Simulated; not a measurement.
## Run report: Co, geometry relaxation (part 1 of 2)

The run: geometry relaxation of Co (3 atoms in the cell). Method and program: DFT, PBEsol, all-electron LAPW, scalar-relativistic, spin-polarised.

It belongs to a series of runs on one base structure; here: omega relaxed under pressure, LAPW. Figures and captions count atoms from 1; the log counts them from 0 in places.

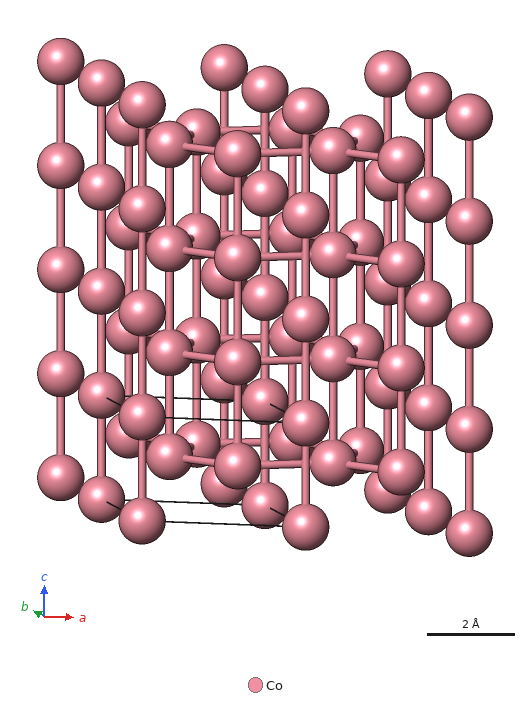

Fig. 1: The input geometry (ball-and-stick view of the cell of the calculation, repeated 2 × 2 × 4, seen slightly off an axis). An atom can appear more than once, as a periodic image.

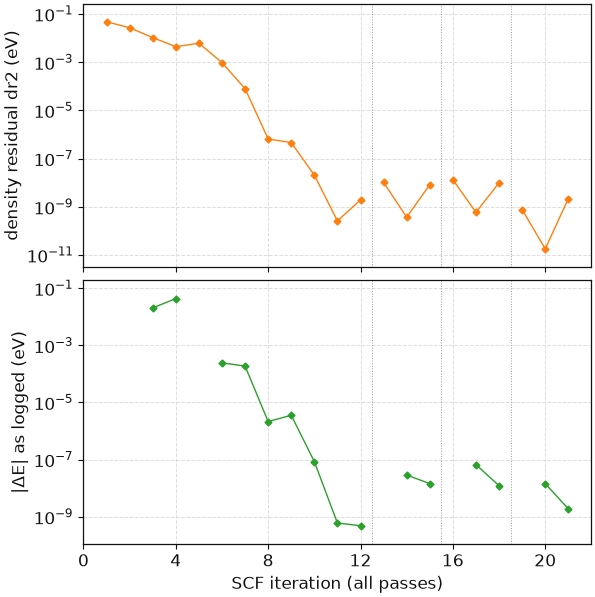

Fig. 2: Convergence of the self-consistent field: density residual dr2 and size of the energy change against the SCF iteration. The dotted lines part the SCF passes of the relaxation: geometry steps, rejected trials and re-solves on a re-selected basis. The passes take 12, 3, 3 and 3 iterations.

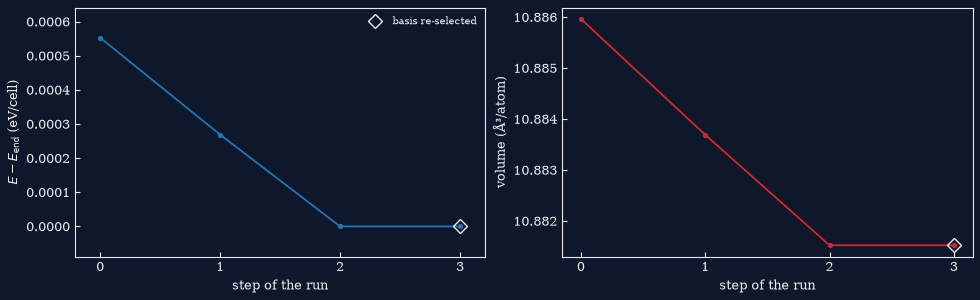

Fig. 3: Progress of the relaxation, step by step (the first geometry is step 0 here and step 1 in the log). After 2 geometry steps the energy has fallen by 0.6 meV per cell of the calculation. All forces vanish by symmetry, so only the cell relaxes. Pressure: −6.68 GPa at the start and −6.60 GPa at the end. No atom moves by more than 0.005 Å relative to the cell. A last SCF at the same geometry on a re-selected plane-wave basis shifts the energy by next to nothing (0.0 meV per cell of the calculation).

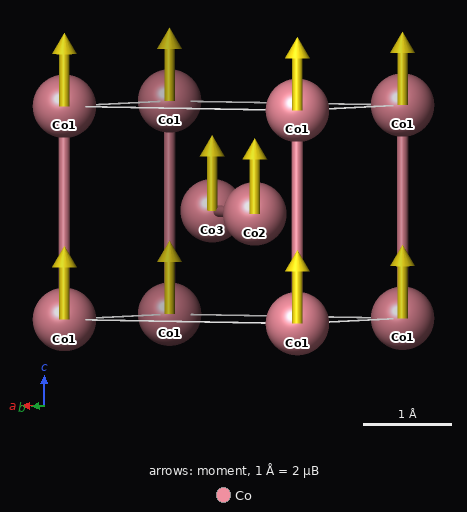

Fig. 4: Magnetic moments of the sites as yellow arrows (ball-and-stick view of the cell of the calculation, seen at an oblique angle; atoms are numbered from 1 in the order of the input); small moments hardly show. The run is collinear, so the axis drawn is arbitrary. Site moments: Co2, Co3 (1.73 μB); Co1 (1.68 μB). They are counted near the atoms and needn't add up to the moment of the cell.

The input that produced these results follows, with the program's output.

## The input
```yaml
crystal:
  lattice:
    - [3.9408262878, 0.0, 0.0]
    - [-1.9704131439, 3.4128556771, 0.0]
    - [0.0, 0.0, 2.4281921627]
  atoms:
    - { symbol: Co, position: [0.0, 0.0, 0.0], spin: 1.7 }
    - { symbol: Co, position: [0.3333333333, 0.6666666667, 0.5], spin: 1.7 }
    - { symbol: Co, position: [0.6666666667, 0.3333333333, 0.5], spin: 1.7 }
magnetization:
  spin_polarized: true
kpoints:
  mp_grid: { grid: [9, 9, 13] }
scf:
  occupations: { method: fermi_dirac, width: 0.08 }
hamiltonian:
  xc: pbesol
  pseudopotentials: { kind: all_electron, lapw: { basis_error: 0.0005 } }
output:
  forces: true
  stress: true
  eigenvalues: true
relax:
  f_tol: 0.005
  max_steps: 12
  cell: { p_target: -6.6, stress_tol: 0.03 }
```

Run as:
```bash
dft run input.yaml --threads 2 --pin off --max-ram 7168MiB --backend cpu --events-out ev --progress --plain --runs-dir out
```

## Output
```
The last accepted step is kept in [file] (removed where the run ends without a failure and the disk answers)
LAPW: plane waves up to 10.711 Å⁻¹, error target 5.0e-4 eV per atom; small_component_spin mean_spin; Co in spheres of 1.103 Å, 17 of its electrons in bands, Dirac shells [] (how accurate: hamiltonian.pseudopotentials.lapw.basis_error, Limitations)
Engine: dft, x86_64-unknown-linux-gnu
Pseudopotentials: kind: all_electron
Pseudopotential: Co, LAPW, valence charge 17, lapw/all_electron/scalar/gaussian/Co, Koelling and Harmon's equation, gaussian nucleus
Functional definition: PBEsol
  exchange = pbesol_x
  correlation = pbesol_c
Crystal: 3 atoms, lattice volume = 32.658 Å³
Basis set: ecut = 437.0885329226672 eV, 681 PW (Γ), exchange–correlation at level 2
Bands: 34, of which v1, the nominal top of the filled ones, is band 26 counted from 1 (25 counted from 0)
Symmetry: 24 space group operations
Space group: P6/mmm (ITA 191), of the structure as read, at distance tolerance 3.2e-5 Å
Magnetic group: BNS 191.233 (UNI 1463), of the structure as read, at distance tolerance 3.2e-5 Å
k-points: 84 of 1053
Non-local potential: Co, projectors of the file, none
Initial density: superposition of atomic densities (chi_scale 0.1, normalization cell)
Starting moments: Σ|m| = 5.1 μB on 3 of 3 sites
Initial wavefunctions: plane waves of lowest kinetic energy (no species holds an atomic orbital)
Functional: x = pbesol(κ = 0.804, μ = 0.12345679012345678), c = pbesol(β = 0.046)
iter 1 solved again at ethr=9.18e-5 eV; its pass at ethr=1.00e-1 eV (dr2=4.68e-2 eV) is discarded
SCF iter   1: F=—  HF=-113652.826110 eV  |F-HF|=—  |Δ(HF+E_count)|=         —  Δρ=1.37e-2 (↑7.55e-3 ↓1.37e-2)  dr2=4.72e-2  dr2_m=2.12e-2  M=4.684 μB ∫|m|=4.798 μB  β_m=0.30  ethr=9.18e-5  ⟨swp⟩=3.0  Hψ=38798  notcnv=0
Mixer restart at iter 1: flushing history
preconditioner: auto → none  [metal: Δε(μ)=0.008 eV  Ē_g=8.769 eV  σ=0.080 eV  W_gap=0.02  n_scr=8 (ndim 8)  ℏωp=33.8 eV  f_vac=0.000  D(μ)=2.74/eV (n_scr^D=32)  sad-step TF]
SCF iter   2: F=—  HF=-113652.957403 eV  |F-HF|=—  |Δ(HF+E_count)|=         —  Δρ=1.17e-2 (↑7.80e-3 ↓1.17e-2)  dr2=2.67e-2  dr2_m=2.18e-2  M=4.926 μB ∫|m|=5.125 μB  β_m=0.30  ethr=9.18e-5  ⟨swp⟩=2.0  Hψ=15951  notcnv=0
Mixer restart at iter 2: flushing history
SCF iter   3: F=—  HF=-113652.977925 eV  |F-HF|=—  |Δ(HF+E_count)|=   2.05e-2  Δρ=8.88e-3 (↑5.73e-3 ↓8.88e-3)  dr2=1.04e-2  dr2_m=1.33e-2  M=4.925 μB ∫|m|=5.166 μB  β_m=0.63  ethr=5.24e-5  ⟨swp⟩=2.0  Hψ=15937  notcnv=0
SCF iter   4: F=—  HF=-113653.021227 eV  |F-HF|=—  |Δ(HF+E_count)|=   4.33e-2  Δρ=2.02e-3 (↑1.03e-3 ↓2.02e-3)  dr2=4.35e-3  dr2_m=2.25e-4  M=4.931 μB ∫|m|=5.328 μB  β_m=0.57  ethr=2.04e-5  ⟨swp⟩=3.0  Hψ=18722  notcnv=0
SCF iter   5: F=—  HF=-113653.021207 eV  |F-HF|=—  |Δ(HF+E_count)|=         —  Δρ=2.45e-3 (↑6.71e-4 ↓2.45e-3)  dr2=6.09e-3  dr2_m=2.66e-4  M=4.930 μB ∫|m|=5.334 μB  β_m=0.44  ethr=8.53e-6  ⟨swp⟩=2.6  Hψ=16061  notcnv=0
the basis was enlarged: its passes take 1.4 MiB over the memory plan, 2 of 2 planned eigensolver slots
SCF iter   6: F=—  HF=-113653.020963 eV  |F-HF|=—  |Δ(HF+E_count)|=   2.43e-4  Δρ=9.59e-4 (↑3.26e-4 ↓9.59e-4)  dr2=9.53e-4  dr2_m=3.68e-5  M=4.932 μB ∫|m|=5.339 μB  β_m=0.45  ethr=8.53e-6  ⟨swp⟩=2.0  Hψ=15909  notcnv=0
iter 7 solved again at ethr=1.55e-7 eV; its pass at ethr=1.87e-6 eV (dr2=7.92e-5 eV) is discarded
SCF iter   7: F=—  HF=-113653.020775 eV  |F-HF|=—  |Δ(HF+E_count)|=   1.88e-4  Δρ=3.19e-4 (↑1.32e-4 ↓3.19e-4)  dr2=7.92e-5  dr2_m=6.57e-6  M=4.933 μB ∫|m|=5.341 μB  β_m=0.51  ethr=1.55e-7  ⟨swp⟩=2.0  Hψ=27282  notcnv=0
SCF iter   8: F=—  HF=-113653.020777 eV  |F-HF|=—  |Δ(HF+E_count)|=   2.14e-6  Δρ=5.81e-5 (↑4.57e-5 ↓5.81e-5)  dr2=6.48e-7  dr2_m=4.65e-7  M=4.934 μB ∫|m|=5.342 μB  β_m=0.69  ethr=1.55e-7  ⟨swp⟩=2.0  Hψ=15909  notcnv=0
SCF iter   9: F=—  HF=-113653.020780 eV  |F-HF|=—  |Δ(HF+E_count)|=   3.55e-6  Δρ=2.60e-5 (↑6.54e-6 ↓2.60e-5)  dr2=4.60e-7  dr2_m=4.62e-8  M=4.934 μB ∫|m|=5.342 μB  β_m=0.77  ethr=1.27e-9  ⟨swp⟩=3.0  Hψ=16378  notcnv=0
SCF iter  10: F=—  HF=-113653.020780 eV  |F-HF|=—  |Δ(HF+E_count)|=   8.45e-8  Δρ=6.17e-6 (↑1.02e-6 ↓6.17e-6)  dr2=2.04e-8  dr2_m=3.64e-9  M=4.934 μB ∫|m|=5.342 μB  β_m=0.89  ethr=9.02e-10  ⟨swp⟩=2.0  Hψ=15909  notcnv=0
SCF iter  11: F=—  HF=-113653.020780 eV  |F-HF|=—  |Δ(HF+E_count)|=  5.97e-10  Δρ=4.45e-7 (↑4.45e-7 ↓3.70e-7)  dr2=2.58e-10  dr2_m=1.97e-11  M=4.934 μB ∫|m|=5.342 μB  β_m=0.86  ethr=4.00e-11  ⟨swp⟩=2.0  Hψ=15909  notcnv=0
SCF iter  12: F=-113653.020780 eV  HF=-113653.020780 eV  |F-HF|=5.72e-9  |Δ(HF+E_count)|=  4.80e-10  Δρ=1.49e-6 (↑3.03e-7 ↓1.49e-6)  dr2=1.93e-9  dr2_m=1.09e-10  M=4.934 μB ∫|m|=5.342 μB  ethr=1.67e-12 (applied; sched 1.00e-12)  ⟨swp⟩=2.0  Hψ=15909  notcnv=0
SCF 1 converged in 12 iterations: F = -113653.020780 eV  dr2 = 1.93e-9
relax step   1: F+E_penalty+E_count = -113653.02078033 eV  Δ(F+E_penalty+E_count) = +0.000e0 eV  max|allowed force component| = 7.710e-18 eV/Å  Δτ_max = 0.0000 Å  P = -6.681 GPa  Ω = 32.658 Å³  (12 SCF iters, accepted)
Crystal: 3 atoms, lattice volume = 32.651 Å³
Basis set: ecut = 437.14946832989017 eV, 681 PW (Γ), exchange–correlation at level 2
Initial density: handed on by an earlier stage of this run
Starting moments: Σ|m| = 5.1 μB on 3 of 3 sites; this step starts from the density that it was given
Initial wavefunctions: those handed on with the density
iter 1 solved again at ethr=2.92e-11 eV; its pass at ethr=1.00e-1 eV (dr2=1.49e-8 eV) is discarded
SCF iter   1: F=—  HF=-113653.021064 eV  |F-HF|=—  |Δ(HF+E_count)|=         —  Δρ=8.51e-6 (↑8.51e-6 ↓7.46e-6)  dr2=1.02e-8  dr2_m=1.64e-8  M=4.934 μB ∫|m|=5.341 μB  β_m=0.65  ethr=2.92e-11  ⟨swp⟩=4.8  Hψ=35778  notcnv=0
preconditioner: auto → none  [metal: Δε(μ)=0.007 eV  Ē_g=8.820 eV  σ=0.080 eV  W_gap=0.02  n_scr=6 (ndim 8)  ℏωp=33.8 eV  f_vac=0.000  D(μ)=1.98/eV (n_scr^D=26)]
iter 2 solved again at ethr=1.00e-12 eV; its pass at ethr=2.00e-11 eV (dr2=3.68e-10 eV) is discarded
SCF iter   2: F=—  HF=-113653.021064 eV  |F-HF|=—  |Δ(HF+E_count)|=   2.87e-8  Δρ=2.52e-6 (↑1.95e-6 ↓2.52e-6)  dr2=3.68e-10  dr2_m=1.41e-9  M=4.934 μB ∫|m|=5.341 μB  β_m=0.56  ethr=1.21e-12 (applied; sched 1.00e-12)  ⟨swp⟩=2.0  Hψ=29136  notcnv=0
SCF iter   3: F=-113653.021064 eV  HF=-113653.021064 eV  |F-HF|=6.89e-8  |Δ(HF+E_count)|=   1.43e-8  Δρ=3.09e-6 (↑2.79e-6 ↓3.09e-6)  dr2=8.23e-9  dr2_m=1.54e-10  M=4.934 μB ∫|m|=5.341 μB  ethr=1.98e-12 (applied; sched 1.00e-12)  ⟨swp⟩=3.0  Hψ=18329  notcnv=0
SCF 2 converged in 3 iterations: F = -113653.021064 eV  dr2 = 8.23e-9
relax step   2: F+E_penalty+E_count = -113653.02106432 eV  Δ(F+E_penalty+E_count) = -2.840e-4 eV  max|allowed force component| = 8.327e-17 eV/Å  Δτ_max = 0.0000 Å  P = -6.639 GPa  Ω = 32.651 Å³  (3 SCF iters, accepted)
Crystal: 3 atoms, lattice volume = 32.645 Å³
Basis set: ecut = 437.20753244032153 eV, 681 PW (Γ), exchange–correlation at level 2
iter 1 solved again at ethr=3.67e-11 eV; its pass at ethr=1.00e-1 eV (dr2=1.87e-8 eV) is discarded
```

The run behind this (3 atoms in its input) needed 73 s of wall time on 2 threads of Intel Xeon 6975P-C (Granite Rapids), with a peak memory of 0.86 GiB. The host was shared with other jobs. The program was a development build.
